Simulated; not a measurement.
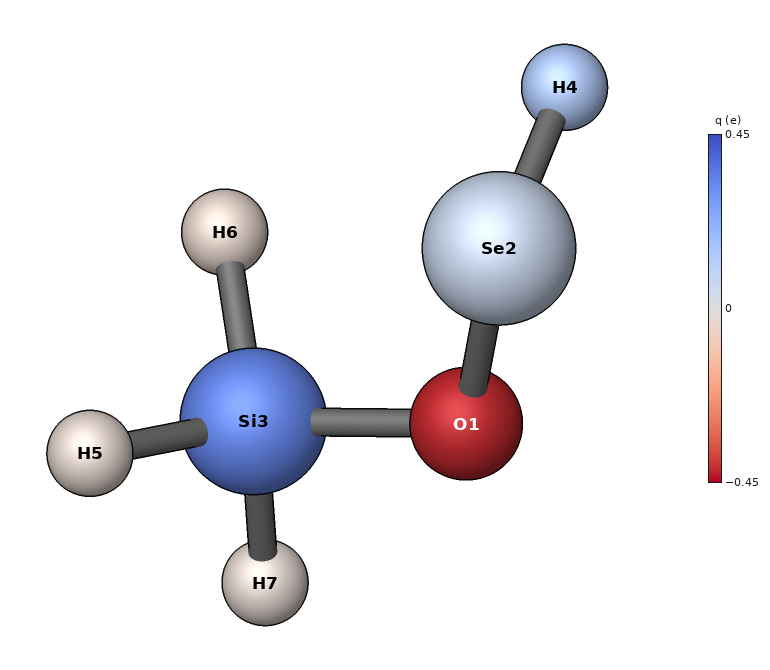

Atoms are coloured by their Mulliken charges. The computed structure is the end point of a PBE0-D4/def2-TZVP optimisation. No frequency run is at hand to confirm it as a minimum. Level of theory: RKS PBE0-D4/def2-TZVP.

Question: Which atom carries the highest charge (most positive or least negative)?

Answer: Si3 (0.32 e).

Question: And the lowest?

Answer: O1 (−0.41 e).

List the Mulliken charges.

```json
{"atom": "O1", "value (e)": "−0.41"}
{"atom": "Se2", "value (e)": "0.06"}
{"atom": "Si3", "value (e)": "0.32"}
{"atom": "H4", "value (e)": "0.13"}
{"atom": "H5", "value (e)": "−0.03"}
{"atom": "H6", "value (e)": "−0.04"}
{"atom": "H7", "value (e)": "−0.03"}
```

Mulliken values depend strongly on the basis set and can even reverse the polarity of a bond.

Timing: the PBE0-D4/def2-TZVP run behind this (7 atoms in its input) needed 25 s of wall time on 2 threads of Arm Neoverse V2. The host was shared, so the time is rough. The program was a development build.
